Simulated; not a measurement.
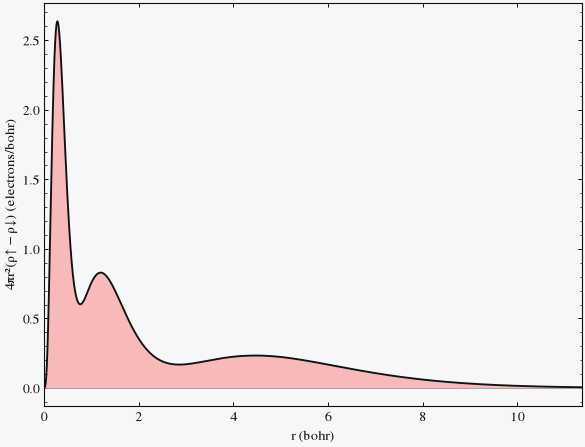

System: atomic chlorine (Cl), configuration [He] 2s2 2p5 3s2 3p5 4s1 (high spin). All numbers are computed, not measured: non-relativistic Kohn-Sham, r2SCAN, spin-polarised, spherical densities, point nucleus (the in-house radial solver).

The plot shows the radial spin density.

Describe it and give its main numbers.

Answer. The curve integrates to 3 unpaired electrons, held by 2p (+1), 3p (+1) and 4s (+1). Its largest value, 2.64 electrons/bohr, lies near r = 0.29 bohr. Regions of the opposite sign are negligible. At the nucleus the spin density is 0.855 bohr⁻³.

Timing: the run behind this took 0.13 s on one thread of Arm Neoverse V2. The host was shared, so the time is rough.
